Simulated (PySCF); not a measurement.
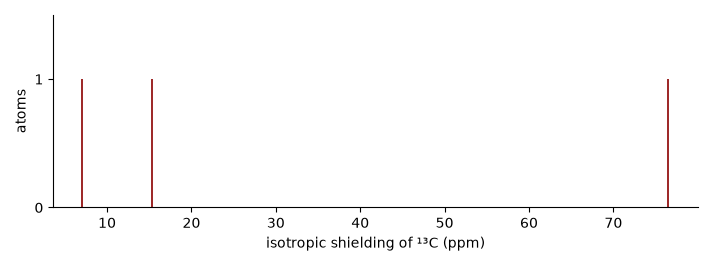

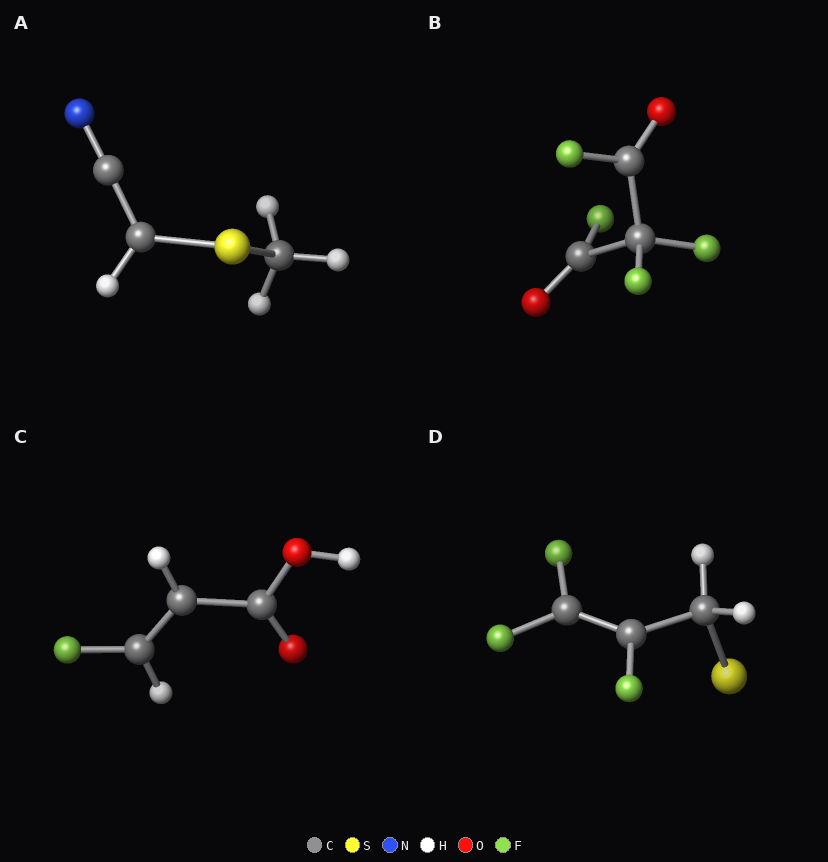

The sticks are computed shieldings of one of the molecules, for one fixed geometry (PBE0-D3(BJ)/def2-SVP) with near-equal lines merged to their mean. Low shielding means a high chemical shift. Method: GIAO PBE0/pcSseg-1 NMR shielding, non-relativistic, gas phase (PySCF 2.14.0).

Match the spectrum to a structure.

Answer. C, `O=C(O)/C=C/F`. Its 3 C atoms give lines at 7.1, 15.4, 76.5 ppm.

Run times: 4 timed runs behind this (PBE0/pcSseg-1 NMR shielding; inputs of 9 atoms) took 9.2 to 19 s of wall time each, on one thread of Arm Neoverse V1. The hosts were shared with other jobs.
